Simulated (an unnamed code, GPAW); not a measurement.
## ethane-1,2-dithiol between two Al chains: current against bias, fitted and tested on a withheld row

System: ethane-1,2-dithiol between two Al chains, 14 Al, 2 S, 4 H and 2 C in the cell. Cell as run: a = 9.359, b = 9.000, c = 38.091 Å, angles 90.0, 90.0, 90.0°, 22 atoms.

Method: unnamed-code plane waves; relaxation of the junction with the lead ends held; PAW set soft_1; GPAW LCAO, PAW setups; Landauer transmission from Green's functions with principal layers (ASE), zero bias (GPAW 26.7.0). Settings shared by all rows: DZP basis, PBE, grid spacing 0.2 Å, smearing width 0.1 eV, energies (-2, 2, 0.025) eV, broadening 0.0001 eV, 1×1×2 SCF mesh, 12 k-points along the leads, period 9.6 Å, temperature 300 K. Semilocal functionals put molecular levels too near the Fermi level, so such conductances usually come out too high, and chain electrodes have a sharper density of states than real ones. The currents use the zero-bias T(E) throughout, which holds only while the bias is small against the distance to the nearest feature.

Current through one cell, from the zero-bias transmission. not self-consistent under bias; the bias window is split evenly.

Results; the value marked ? is withheld:

```tsv
bias (V)	current (μA)
0.1	0.0173
0.2	0.0345
0.5	0.0852
1	?
1.5	0.3486
2	0.6450
```

Q: Fit the rows given and predict the current at bias = 1 V.

**Law.** With a transmission fixed at zero bias and a window split evenly, the current is odd in the bias: the first term is the conductance and the next ones follow the change of the transmission across the window. In symbols, I = c1 V + c3 V³ + c5 V⁵, with current in μA.

**Fit.** Least squares on 5 rows gives c1 = 0.167116, c3 = 0.016347 and c5 = 0.0056251.

```tsv
bias (V)	computed	fit	computed − fit
0.1	0.0173	0.01673	0.00057
0.2	0.0345	0.03356	0.00094
0.5	0.0852	0.08578	-0.00058
1.5	0.3486	0.34856	0.00004
2	0.6450	0.64501	-0.00001
```

In this fit the linear term is a conductance of 0.00216 G₀ (G₀ = 77.48 μS).

**Prediction.** At bias = 1 V the law predicts 0.18909 μA. The computed value is 0.1828 μA, 0.00629 below the prediction (3.3 % of it). The row lies between fitted rows, so this is an interpolation. The miss is 11 times the rms residual of the fit, 0.00056.

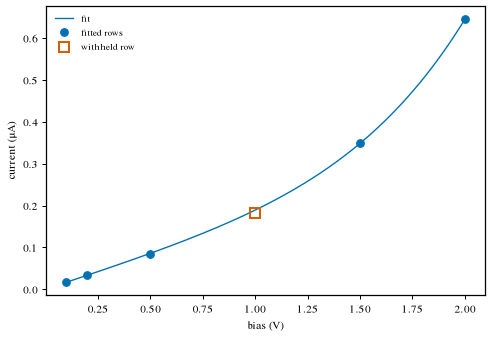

The rows, the fitted law and the withheld row.

Cost of the run (GPAW, transmission, PBE, LCAO, Al7H2CS, 22 atoms, k-mesh 1×1×2, basis dzp, transverse mesh 1×1): 2 min of wall time on 1 thread of Intel Xeon Platinum 8488C (Sapphire Rapids), shared host.

[Logs are printed without paths, hosts, clocks, repeated set-up lines and the standing remarks that a program may print on its own settings, such as how far it seeks lower states.]

[Hosts, paths, dates, database ids (printed as entryN), source tags and the programs' standing remarks are cut or masked in the printed files.]
